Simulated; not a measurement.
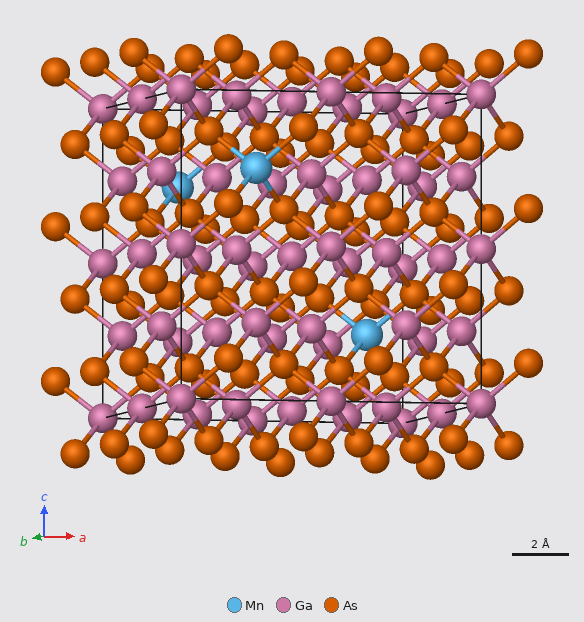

Fig. 1: The input geometry (ball-and-stick view of the cell 2 times as large as that of the calculation, set on its symmetry axes, seen at an oblique angle; bonded neighbours outside the cell are drawn too). Near neighbours in the crystal (not all of them lie inside the picture): Mn has 4 As at 2.43 Å; Ga has 4 As at 2.43 Å; As has 3 Ga at 2.43 Å and 1 Mn at 2.43 Å; As has 4 Ga at 2.43 Å.

**MnGa₁₅As₁₆: geometry relaxation (part 1 of 4)**

MnGa₁₅As₁₆ (I-43m, 32 atoms in the cell), computed with DFT PBE, scalar-relativistic, plane waves, PAW, spin-polarised.

The structure was built on a prototype by a generator; it need not be a known phase. Figures and captions count atoms from 1; the log counts them from 0 in places.

**Input**
```yaml
crystal:
  lattice:
    - [5.61126228, -5.61126228, -5.61126228]
    - [-5.61126228, -5.61126228, 5.61126228]
    - [-5.61126228, 5.61126228, -5.61126228]
  atoms:
    - { symbol: Mn, position: [0.75, 0.0, 0.25], spin: 3.9 }
    - { symbol: Ga, position: [0.75, 0.25, 0.0] }
    - { symbol: Ga, position: [0.75, 0.5, 0.75] }
    - { symbol: Ga, position: [0.5, 0.0, 0.5] }
    - { symbol: Ga, position: [0.75, 0.75, 0.5] }
    - { symbol: Ga, position: [0.5, 0.25, 0.25] }
    - { symbol: Ga, position: [0.5, 0.5, 0.0] }
    - { symbol: Ga, position: [0.25, 0.0, 0.75] }
    - { symbol: Ga, position: [0.5, 0.75, 0.75] }
    - { symbol: Ga, position: [0.25, 0.25, 0.5] }
    - { symbol: Ga, position: [0.25, 0.5, 0.25] }
    - { symbol: Ga, position: [0.0, 0.0, 0.0] }
    - { symbol: Ga, position: [0.25, 0.75, 0.0] }
    - { symbol: Ga, position: [0.0, 0.25, 0.75] }
    - { symbol: Ga, position: [0.0, 0.5, 0.5] }
    - { symbol: Ga, position: [0.0, 0.75, 0.25] }
    - { symbol: As, position: [0.5, 0.75, 0.0] }
    - { symbol: As, position: [0.5, 0.0, 0.75] }
    - { symbol: As, position: [0.5, 0.25, 0.5] }
    - { symbol: As, position: [0.25, 0.75, 0.25] }
    - { symbol: As, position: [0.5, 0.5, 0.25] }
    - { symbol: As, position: [0.25, 0.0, 0.0] }
    - { symbol: As, position: [0.25, 0.25, 0.75] }
    - { symbol: As, position: [0.0, 0.75, 0.5] }
    - { symbol: As, position: [0.25, 0.5, 0.5] }
    - { symbol: As, position: [0.0, 0.0, 0.25] }
    - { symbol: As, position: [0.0, 0.25, 0.0] }
    - { symbol: As, position: [0.75, 0.75, 0.75] }
    - { symbol: As, position: [0.0, 0.5, 0.75] }
    - { symbol: As, position: [0.75, 0.0, 0.5] }
    - { symbol: As, position: [0.75, 0.25, 0.25] }
    - { symbol: As, position: [0.75, 0.5, 0.0] }
basis:
  ecutwfc: 420
kpoints:
  mp_grid: { grid: [6, 6, 6] }
hamiltonian:
  xc: pbe
scf:
  occupations: { method: gaussian, width: 0.1 }
output:
  forces: true
  stress: true
  eigenvalues: true
  populations: true
  write_density: true
  write_potential: true
  elf: true
  volumetric_format: npy
magnetization:
  spin_polarized: true
relax:
  adjacent_minimum: "off"
  f_tol: 0.005
  max_steps: 80
  cell: { stress_tol: 0.05 }
```

Run on 8 threads of Intel Xeon (Sapphire Rapids), 64 GiB of memory available, shared host.

Launched with:
```bash
dft run input.yaml --threads 8 --pin off --max-ram 22528MiB --backend cpu --events-out ev --progress --plain --runs-dir out
```

**Log**
```
Engine: dft, x86_64-unknown-linux-gnu
Pseudopotentials: kind: paw
Pseudopotential: Mn, paw, valence charge 15, recommended cutoff 420 eV (normal), Mn.paw
Pseudopotential: Ga, paw, valence charge 13, recommended cutoff 420 eV (normal), Ga.paw
Pseudopotential: As, paw, valence charge 15, recommended cutoff 420 eV (normal), As.paw
Functional definition: PBE
  parameter kappa = 0.804
  parameter beta = 0.06672455060314922
  exchange = pbe_x(kappa = kappa, mu = beta*pi^2/3)
  correlation = pbe_c(beta = beta)
Crystal: 32 atoms, lattice volume = 706.711 Å³
Basis set: ecut = 420 eV, 13811 PW (Γ), exchange–correlation on 144×144×144 points (8 copies of the dense FFT grid, shifted against one another)
Bands: 273, of which v1, the nominal top of the filled ones, is band 225 counted from 1 (224 counted from 0)
Symmetry: 24 space group operations
Space group: I-43m (ITA 217), of the structure as read, at distance tolerance 8.9e-5 Å
Magnetic group: BNS 217.78 (UNI 1580), of the structure as read, at distance tolerance 8.9e-5 Å
k-points: 16 of 216 (time reversal used)
Non-local potential: Mn, projectors of the file, l = 0: 3, l = 1: 2, l = 2: 3, l = 3: 1
Non-local potential: Ga, projectors of the file, l = 0: 2, l = 1: 2, l = 2: 3, l = 3: 1
Non-local potential: As, projectors of the file, l = 0: 2, l = 1: 2, l = 2: 3, l = 3: 1
PAW form: soft (Blöchl's): semilocal exchange-correlation on the pseudo side does not see the compensation charge
PAW one-centre angular grid: Mn, 590 points (default); XC on 64 Gauss nodes
PAW one-centre angular grid: Ga, 590 points (default); XC on 64 Gauss nodes
PAW one-centre angular grid: As, 590 points (default); XC on 64 Gauss nodes
Initial density: superposition of atomic densities (chi_scale 0.1, normalization cell, long waves kept (reshape's long-wave potential 0.13 eV rms))
Starting moments: Σ|m| = 3.9 μB on 1 of 32 sites
Initial wavefunctions: pseudopotential atomic-orbital guess
Functional: x = pbe(κ = 0.804, μ = 0.2195149727645171), c = pbe(β = 0.06672455060314922)
SCF iter   1: F=—  HF=-138354.032110 eV  |F-HF|=—  |Δ(HF+E_count)|=         —  Δρ=2.59e-2 (↑2.59e-2 ↓2.24e-2)  dr2=2.70e1  dr2_m=9.56e-2  M=4.172 μB ∫|m|=4.383 μB  β_m=0.30  ethr=3.10e-3  ⟨swp⟩=5.3  Hψ=27593  notcnv=0  defer=237
Mixer restart at iter 1: flushing history
preconditioner: auto → Kerker (q_TF=auto, 2.531 Å⁻¹)  [metal: Δε(μ)=0.010 eV  Ē_g=13.699 eV  σ=0.100 eV  W_gap=0.06  n_scr=200 (ndim 8)  ℏωp=23.5 eV  f_vac=0.000  D(μ)=3.71/eV (n_scr^D=12)]
spin=Collinear: Kerker preconditioning applied to the charge; magnetization (m = ρ↑ − ρ↓) channel mixes plain (no charge-response kernel on spin).
SCF iter   2: F=—  HF=-138353.401928 eV  |F-HF|=—  |Δ(HF+E_count)|=   6.30e-1  Δρ=1.58e-2 (↑1.55e-2 ↓1.58e-2)  dr2=1.30e1  dr2_m=1.89e-2  M=4.110 μB ∫|m|=4.418 μB  β_m=0.50  ethr=3.10e-3  ⟨swp⟩=2.5  Hψ=17517  notcnv=0  defer=1295
SCF iter   3: F=—  HF=-138352.033267 eV  |F-HF|=—  |Δ(HF+E_count)|=    1.37e0  Δρ=7.52e-3 (↑6.99e-3 ↓7.52e-3)  dr2=4.09e0  dr2_m=3.21e-3  M=4.063 μB ∫|m|=4.456 μB  β_m=0.56  ethr=2.89e-3  ⟨swp⟩=2.0  Hψ=9770  notcnv=0  defer=1318
SCF iter   4: F=—  HF=-138351.270758 eV  |F-HF|=—  |Δ(HF+E_count)|=   7.63e-1  Δρ=4.27e-3 (↑4.27e-3 ↓2.88e-3)  dr2=4.23e-1  dr2_m=6.68e-3  M=4.001 μB ∫|m|=4.532 μB  β_m=0.78  ethr=9.08e-4  ⟨swp⟩=2.6  Hψ=10897  notcnv=0  defer=1329
SCF iter   5: F=—  HF=-138351.536837 eV  |F-HF|=—  |Δ(HF+E_count)|=   2.66e-1  Δρ=1.95e-3 (↑1.66e-3 ↓1.95e-3)  dr2=8.35e-2  dr2_m=9.66e-3  M=4.000 μB ∫|m|=4.563 μB  β_m=0.69  ethr=9.39e-5  ⟨swp⟩=2.4  Hψ=16523  notcnv=0  defer=1318
SCF iter   6: F=—  HF=-138351.515146 eV  |F-HF|=—  |Δ(HF+E_count)|=         —  Δρ=1.49e-3 (↑1.40e-3 ↓1.49e-3)  dr2=2.88e-2  dr2_m=1.07e-2  M=4.000 μB ∫|m|=4.606 μB  β_m=0.69  ethr=1.86e-5  ⟨swp⟩=2.0  Hψ=14176  notcnv=0  defer=1318
Mixer restart at iter 6: flushing history
SCF iter   7: F=—  HF=-138351.517293 eV  |F-HF|=—  |Δ(HF+E_count)|=   2.15e-3  Δρ=9.70e-4 (↑9.70e-4 ↓5.10e-4)  dr2=1.64e-2  dr2_m=2.04e-3  M=4.001 μB ∫|m|=4.607 μB  β_m=0.85  ethr=6.39e-6  ⟨swp⟩=2.0  Hψ=14225  notcnv=0  defer=1318
SCF iter   8: F=—  HF=-138351.521980 eV  |F-HF|=—  |Δ(HF+E_count)|=   4.69e-3  Δρ=4.62e-4 (↑4.62e-4 ↓3.30e-4)  dr2=7.85e-3  dr2_m=1.27e-4  M=4.000 μB ∫|m|=4.602 μB  β_m=0.75  ethr=3.63e-6  ⟨swp⟩=2.0  Hψ=16175  notcnv=0  defer=1318
SCF iter   9: F=—  HF=-138351.521257 eV  |F-HF|=—  |Δ(HF+E_count)|=   7.23e-4  Δρ=2.17e-4 (↑1.63e-4 ↓2.17e-4)  dr2=4.84e-3  dr2_m=1.89e-5  M=4.000 μB ∫|m|=4.602 μB  β_m=0.87  ethr=1.74e-6  ⟨swp⟩=2.0  Hψ=16142  notcnv=0  defer=1318
SCF iter  10: F=—  HF=-138351.521734 eV  |F-HF|=—  |Δ(HF+E_count)|=   4.77e-4  Δρ=1.90e-4 (↑1.90e-4 ↓1.60e-4)  dr2=1.06e-3  dr2_m=3.00e-6  M=4.000 μB ∫|m|=4.600 μB  β_m=0.93  ethr=1.08e-6  ⟨swp⟩=2.0  Hψ=15938  notcnv=0  defer=1318
SCF iter  11: F=—  HF=-138351.521866 eV  |F-HF|=—  |Δ(HF+E_count)|=   1.31e-4  Δρ=1.38e-4 (↑1.38e-4 ↓7.54e-5)  dr2=1.99e-4  dr2_m=4.34e-5  M=4.000 μB ∫|m|=4.602 μB  β_m=0.79  ethr=2.35e-7  ⟨swp⟩=2.0  Hψ=16024  notcnv=0  defer=1318
SCF iter  12: F=—  HF=-138351.521747 eV  |F-HF|=—  |Δ(HF+E_count)|=   1.18e-4  Δρ=1.78e-5 (↑1.78e-5 ↓1.59e-5)  dr2=2.51e-5  dr2_m=1.03e-7  M=4.000 μB ∫|m|=4.602 μB  β_m=0.89  ethr=4.43e-8  ⟨swp⟩=2.0  Hψ=15905  notcnv=0  defer=1318
SCF iter  13: F=—  HF=-138351.521752 eV  |F-HF|=—  |Δ(HF+E_count)|=   4.08e-6  Δρ=1.58e-5 (↑1.58e-5 ↓1.20e-5)  dr2=9.59e-6  dr2_m=4.24e-8  M=4.000 μB ∫|m|=4.602 μB  β_m=0.86  ethr=5.59e-9  ⟨swp⟩=2.0  Hψ=15937  notcnv=0  defer=1318
SCF iter  14: F=—  HF=-138351.521753 eV  |F-HF|=—  |Δ(HF+E_count)|=   1.04e-6  Δρ=9.84e-6 (↑9.84e-6 ↓5.60e-6)  dr2=2.62e-6  dr2_m=4.51e-8  M=4.000 μB ∫|m|=4.602 μB  β_m=0.82  ethr=2.13e-9  ⟨swp⟩=2.0  Hψ=15809  notcnv=0  defer=1318
SCF iter  15: F=—  HF=-138351.521753 eV  |F-HF|=—  |Δ(HF+E_count)|=   3.49e-7  Δρ=2.23e-6 (↑2.23e-6 ↓1.20e-6)  dr2=7.97e-8  dr2_m=1.16e-8  M=4.000 μB ∫|m|=4.602 μB  β_m=0.91  ethr=5.83e-10  ⟨swp⟩=2.0  Hψ=15937  notcnv=0  defer=1318
SCF iter  16: F=-138351.521753 eV  HF=-138351.521753 eV  |F-HF|=2.83e-8  |Δ(HF+E_count)|=   4.29e-8  Δρ=9.90e-7 (↑9.28e-7 ↓9.90e-7)  dr2=3.47e-8  dr2_m=5.91e-11  M=4.000 μB ∫|m|=4.602 μB  ethr=1.77e-11  ⟨swp⟩=11.8  Hψ=66196  notcnv=0
SCF 1 converged in 16 iterations: F = -138351.521753 eV  dr2 = 3.47e-8
  greatest PAW one-centre occupation: 1.002 electrons in one spin orbital (limit 2), on the Mn atom at site 0 (counted from 0), in its partial waves of l = 1
relax step   1: F+E_penalty+E_count = -138351.52175292 eV  Δ(F+E_penalty+E_count) = +0.000e0 eV  max|allowed force component| = 1.517e-1 eV/Å  Δτ_max = 0.0000 Å  P = +4.985 GPa  Ω = 706.711 Å³  (16 SCF iters, dr2 threshold 1.00e-7 eV, accepted)
Crystal: 32 atoms, lattice volume = 750.254 Å³
Basis set: ecut = 420 eV, 14627 PW (Γ), exchange–correlation on 144×144×144 points (8 copies of the dense FFT grid, shifted against one another)
Initial density: handed on by an earlier stage of this run
Starting moments: Σ|m| = 3.9 μB on 1 of 32 sites; this step starts from the density that it was given
Initial wavefunctions: those handed on with the density
iter 1 solved again at ethr=1.88e-5 eV; its pass at ethr=3.10e-3 eV (dr2=8.46e-2 eV) is discarded
SCF iter   1: F=—  HF=-138352.264065 eV  |F-HF|=—  |Δ(HF+E_count)|=         —  Δρ=1.43e-3 (↑1.34e-3 ↓1.43e-3)  dr2=8.51e-2  dr2_m=1.13e-3  M=4.000 μB ∫|m|=4.656 μB  β_m=0.65  ethr=1.88e-5  ⟨swp⟩=2.1  Hψ=44110  notcnv=0
preconditioner: auto → Kerker (q_TF=auto, 2.310 Å⁻¹)  [metal: Δε(μ)=0.068 eV  Ē_g=14.018 eV  σ=0.100 eV  W_gap=0.37  n_scr=140 (ndim 8)  ℏωp=22.8 eV  f_vac=0.100  D(μ)=2.36/eV (n_scr^D=0)]
spin=Collinear: Kerker preconditioning applied to the charge; magnetization (m = ρ↑ − ρ↓) channel mixes plain (no charge-response kernel on spin).
SCF iter   2: F=—  HF=-138352.260350 eV  |F-HF|=—  |Δ(HF+E_count)|=   3.72e-3  Δρ=7.99e-4 (↑7.65e-4 ↓7.99e-4)  dr2=3.12e-2  dr2_m=7.43e-4  M=4.001 μB ∫|m|=4.663 μB  β_m=0.65  ethr=1.88e-5  ⟨swp⟩=2.2  Hψ=12180  notcnv=0
SCF iter   3: F=—  HF=-138352.261504 eV  |F-HF|=—  |Δ(HF+E_count)|=   1.15e-3  Δρ=3.36e-4 (↑2.73e-4 ↓3.36e-4)  dr2=7.55e-3  dr2_m=7.91e-5  M=4.001 μB ∫|m|=4.666 μB  β_m=0.63  ethr=6.94e-6  ⟨swp⟩=3.0  Hψ=16489  notcnv=0
SCF iter   4: F=—  HF=-138352.261584 eV  |F-HF|=—  |Δ(HF+E_count)|=   7.96e-5  Δρ=2.01e-4 (↑2.01e-4 ↓1.91e-4)  dr2=2.47e-3  dr2_m=4.32e-5  M=4.001 μB ∫|m|=4.671 μB  β_m=0.82  ethr=1.68e-6  ⟨swp⟩=2.0  Hψ=13245  notcnv=0
SCF iter   5: F=—  HF=-138352.262099 eV  |F-HF|=—  |Δ(HF+E_count)|=   5.15e-4  Δρ=9.63e-5 (↑8.41e-5 ↓9.63e-5)  dr2=2.37e-4  dr2_m=2.33e-6  M=4.001 μB ∫|m|=4.673 μB  β_m=0.71  ethr=5.50e-7  ⟨swp⟩=2.0  Hψ=13298  notcnv=0
SCF iter   6: F=—  HF=-138352.262173 eV  |F-HF|=—  |Δ(HF+E_count)|=   7.48e-5  Δρ=7.98e-5 (↑4.00e-5 ↓7.98e-5)  dr2=9.96e-5  dr2_m=1.52e-5  M=4.001 μB ∫|m|=4.672 μB  β_m=0.86  ethr=5.26e-8  ⟨swp⟩=2.0  Hψ=15972  notcnv=0
SCF iter   7: F=—  HF=-138352.262368 eV  |F-HF|=—  |Δ(HF+E_count)|=   1.94e-4  Δρ=4.58e-5 (↑2.05e-5 ↓4.58e-5)  dr2=4.48e-5  dr2_m=4.34e-6  M=4.001 μB ∫|m|=4.670 μB  β_m=0.93  ethr=2.21e-8  ⟨swp⟩=2.1  Hψ=15934  notcnv=0
SCF iter   8: F=—  HF=-138352.262405 eV  |F-HF|=—  |Δ(HF+E_count)|=   3.71e-5  Δρ=3.20e-5 (↑3.20e-5 ↓1.06e-5)  dr2=7.92e-6  dr2_m=1.55e-6  M=4.001 μB ∫|m|=4.667 μB  β_m=0.96  ethr=9.95e-9  ⟨swp⟩=2.6  Hψ=16456  notcnv=0
SCF iter   9: F=—  HF=-138352.262408 eV  |F-HF|=—  |Δ(HF+E_count)|=   3.07e-6  Δρ=2.17e-5 (↑2.17e-5 ↓6.33e-6)  dr2=2.10e-6  dr2_m=1.08e-6  M=4.001 μB ∫|m|=4.667 μB  β_m=0.79  ethr=1.76e-9  ⟨swp⟩=2.5  Hψ=16185  notcnv=0
SCF iter  10: F=—  HF=-138352.262407 eV  |F-HF|=—  |Δ(HF+E_count)|=   1.17e-6  Δρ=4.83e-6 (↑2.28e-6 ↓4.83e-6)  dr2=4.01e-7  dr2_m=5.11e-8  M=4.001 μB ∫|m|=4.667 μB  β_m=0.90  ethr=4.67e-10  ⟨swp⟩=2.0  Hψ=15945  notcnv=0
SCF iter  11: F=-138352.262405 eV  HF=-138352.262408 eV  |F-HF|=2.49e-6  |Δ(HF+E_count)|=   1.36e-6  Δρ=9.27e-6 (↑5.29e-6 ↓9.27e-6)  dr2=2.72e-6  dr2_m=2.95e-8  M=4.001 μB ∫|m|=4.668 μB  ethr=8.91e-11  ⟨swp⟩=7.6  Hψ=58081  notcnv=0
SCF 2 converged in 11 iterations: F = -138352.262405 eV  dr2 = 2.72e-6
[... from here on the iterations of each SCF are left out, up to the last one ...]
relax step   2: F+E_penalty+E_count = -138352.26240542 eV  Δ(F+E_penalty+E_count) = -7.407e-1 eV  max|allowed force component| = 1.736e-2 eV/Å  Δτ_max = 0.0249 Å  P = +0.629 GPa  Ω = 750.254 Å³  energy of the carried Pulay correction = -9.390e-3 eV  (11 SCF iters, dr2 threshold 3.20e-6 eV, accepted)
Crystal: 32 atoms, lattice volume = 757.028 Å³
Basis set: ecut = 420 eV, 14771 PW (Γ), exchange–correlation on 144×144×144 points (8 copies of the dense FFT grid, shifted against one another)
preconditioner: auto → Kerker (q_TF=auto, 2.307 Å⁻¹)  [metal: Δε(μ)=0.068 eV  Ē_g=13.964 eV  σ=0.100 eV  W_gap=0.36  n_scr=140 (ndim 8)  ℏωp=22.7 eV  f_vac=0.091  D(μ)=2.34/eV (n_scr^D=0)]
spin=Collinear: Kerker preconditioning applied to the charge; magnetization (m = ρ↑ − ρ↓) channel mixes plain (no charge-response kernel on spin).
SCF 3 converged in 9 iterations: F = -138352.276009 eV  dr2 = 3.06e-7
relax step   3: F+E_penalty+E_count = -138352.27600900 eV  Δ(F+E_penalty+E_count) = -1.360e-2 eV  max|allowed force component| = 4.138e-3 eV/Å  Δτ_max = 0.0025 Å  P = +0.071 GPa  Ω = 757.028 Å³  energy of the carried Pulay correction = -1.080e-2 eV  (9 SCF iters, dr2 threshold 9.89e-7 eV, accepted)
Crystal: 32 atoms, lattice volume = 757.929 Å³
preconditioner: auto → Kerker (q_TF=auto, 2.307 Å⁻¹)  [metal: Δε(μ)=0.067 eV  Ē_g=13.958 eV  σ=0.100 eV  W_gap=0.36  n_scr=140 (ndim 8)  ℏωp=22.6 eV  f_vac=0.089  D(μ)=2.34/eV (n_scr^D=0)]
spin=Collinear: Kerker preconditioning applied to the charge; magnetization (m = ρ↑ − ρ↓) channel mixes plain (no charge-response kernel on spin).
SCF 4 converged in 10 iterations: F = -138352.276062 eV  dr2 = 8.79e-9
```

The PBE cell relaxation behind this (32 atoms in its input) took 11 min on 8 threads of Intel Xeon Platinum 8488C (Sapphire Rapids). The machine was shared with other jobs. The program was a development build.
